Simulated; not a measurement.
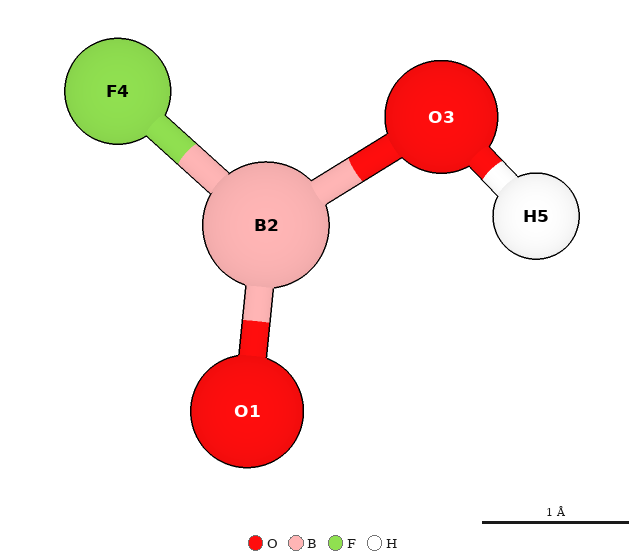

The view is orthographic, and the bar gives the scale. State: charge −1, singlet. Computed geometry: PBE0-D4/def2-TZVPD optimisation. No frequency run is at hand to confirm it as a minimum.

Reconstruct the coordinates (Å) as seen: x to the right, y up, z towards the viewer, origin at the mean of the atomic positions.

```xyz
5
BFHO2
O   -0.51  -1.37  -0.04
B   -0.38  -0.09  -0.08
O    0.82   0.65   0.15
F   -1.40   0.83  -0.37
H    1.47  -0.03   0.34
```

The PBE0-D4/def2-TZVPD run behind this (5 atoms in its input) took 15 s of wall time on 2 threads of Intel Xeon Platinum 8488C. The host was shared, so the time is rough. The program was a development build.
